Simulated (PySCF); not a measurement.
Run report: C$_{3}$H$_{10}$PSi (charge −1), NMR shielding calculation

System: C$_{3}$H$_{10}$PSi, charge −1, SMILES C[Si](C)(C)[PH-].
Method: GIAO HCTH407/cc-pVDZ NMR shielding, non-relativistic, gas phase (PySCF 2.14.0).

Some settings of this run were made unusual or wrong on purpose. The geometry comes from this level: GFN2-xTB. Figures and captions count atoms from 1; the log counts them from 0 in places.

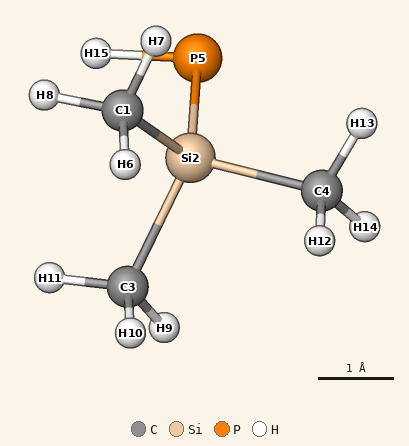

*The structure as given in the input (ball-and-stick view, seen at a tilt; atoms are numbered from 1 in the order of the input).*

Bond lengths as drawn: C–H 1.08 to 1.09 Å, C–Si 1.91 to 1.93 Å, H–P 1.36 Å and P–Si 2.16 Å.

### What the run reported

- outcome: converged
- total energy: −751.314815 hartree
- HOMO: 1.47 eV
- LUMO: 4.45 eV
- isotropic shielding, C: 184.4 to 190.1 ppm
- isotropic shielding, Si: 405.5 ppm
- isotropic shielding, P: 727.8 ppm
- isotropic shielding, H: 31.7 to 35.4 ppm
- hardware: 1 CPU thread, shared host
- wall time: 16 s
- peak memory: 0.54 GiB

Some settings of this run were drawn to be unusual or wrong. It converged; results that depend on the unusual settings are not reference values. The highest filled orbital lies above zero: either the extra electron isn't bound at this level, or the self-interaction error of the functional lifts the level.

### The input
```
{"job": {"kind": "nmr", "xc": "HCTH407", "basis": "cc-pVDZ", "pop": false, "scf": {"aux": "def2-universal-jfit", "max_cycle": 54}}, "charge": -1, "multiplicity": 1}
C     -0.271358     1.464236    -0.904228
Si     0.269852     0.108263     0.362270
C      0.734618    -1.351220    -0.816210
C     -1.376584    -0.455683     1.156046
P      1.704728     0.667591     1.875585
H     -1.022516     1.102727    -1.603375
H     -0.681490     2.328148    -0.388442
H      0.582887     1.807608    -1.482115
H      0.957815    -2.247446    -0.244167
H     -0.063391    -1.590116    -1.515970
H      1.622258    -1.107365    -1.394239
H     -2.111482    -0.740237     0.407505
H     -1.799377     0.341019     1.758956
H     -1.210378    -1.306872     1.807834
H      2.660004     0.987337     0.958639
```

The first line tells a small driver script what to run in PySCF; the rest is the geometry in Å.

Launch command:
```bash
OMP_NUM_THREADS=1 python <driver script> task.json out
```

### What the program printed
```
final grid: 111200 points
cycle   1  E = -751.1191608853  dE =  9.154e-02  |g| = 7.766e-01  |ddm| = 7.193e+00
cycle   2  E = -750.9422938216  dE =  1.769e-01  |g| = 1.091e+00  |ddm| = 4.708e+00
cycle   3  E = -751.3113312908  dE = -3.690e-01  |g| = 9.400e-02  |ddm| = 2.607e+00
cycle   4  E = -751.3139593038  dE = -2.628e-03  |g| = 4.537e-02  |ddm| = 3.565e-01
cycle   5  E = -751.3147725292  dE = -8.132e-04  |g| = 1.016e-02  |ddm| = 1.317e-01
cycle   6  E = -751.3148136545  dE = -4.113e-05  |g| = 2.122e-03  |ddm| = 2.550e-02
cycle   7  E = -751.3148148111  dE = -1.157e-06  |g| = 1.024e-03  |ddm| = 6.113e-03
cycle   8  E = -751.3148150907  dE = -2.796e-07  |g| = 2.924e-04  |ddm| = 2.161e-03
cycle   9  E = -751.3148151175  dE = -2.684e-08  |g| = 3.775e-05  |ddm| = 7.138e-04
cycle  10  E = -751.3148151179  dE = -4.261e-10  |g| = 1.469e-05  |ddm| = 1.222e-04
converged SCF energy = -751.3148151179

GIAO shielding tensors (ppm)
atom      isotropic    diamagn.    paramagn.     s11        s22        s33       span
  0 C      184.411     243.033     -58.622    172.778    181.324    199.130     26.353
  1 Si     405.489     883.585    -478.096    341.197    396.094    479.175    137.978
  2 C      184.397     243.023     -58.626    172.684    181.345    199.162     26.478
  3 C      190.089     241.989     -51.901    183.309    186.382    200.575     17.266
  4 P      727.812     971.391    -243.579    651.509    700.540    831.388    179.879
  5 H       31.681      32.202      -0.521     27.472     29.386     38.185     10.713
  6 H       32.155      31.203       0.951     29.600     29.726     37.138      7.538
  7 H       32.019      31.614       0.404     29.502     30.224     36.330      6.827
  8 H       32.161      31.207       0.954     29.616     29.733     37.135      7.519
  9 H       31.680      32.204      -0.524     27.468     29.379     38.192     10.725
 10 H       32.022      31.618       0.403     29.515     30.216     36.334      6.819
 11 H       32.328      31.657       0.671     28.832     29.942     38.210      9.378
 12 H       31.748      30.703       1.045     28.056     30.000     37.187      9.131
 13 H       31.743      30.703       1.040     28.055     29.997     37.178      9.123
 14 H       35.434      34.283       1.151     28.157     33.123     45.023     16.866
```

Hardware: one thread of Arm Neoverse V2. The machine was shared with other jobs.
